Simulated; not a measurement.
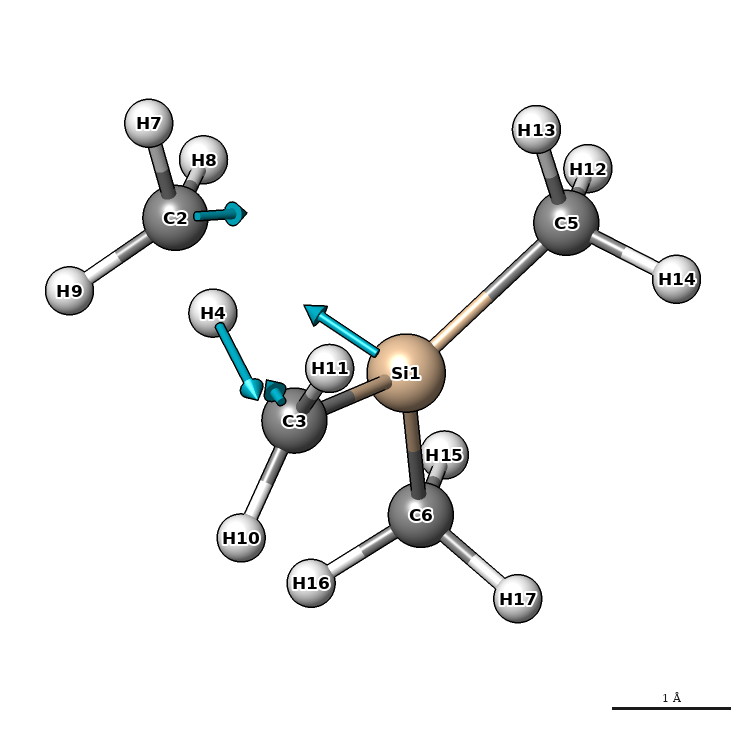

Arrows show the forces on the atoms, 0.4 Å of arrow for 1 eV/Å; forces under a tenth of the largest aren't drawn. Level of theory: PBE0-D4/def2-SVP.

Q: On which atom is the force largest, and how large is it?

A: On H4: 2.69 eV/Å.

The PBE0-D4/def2-SVP run behind this (17 atoms in its input) took 57 s on 8 threads of Intel Xeon 6975P-C. The host was shared, and the program was a development build.
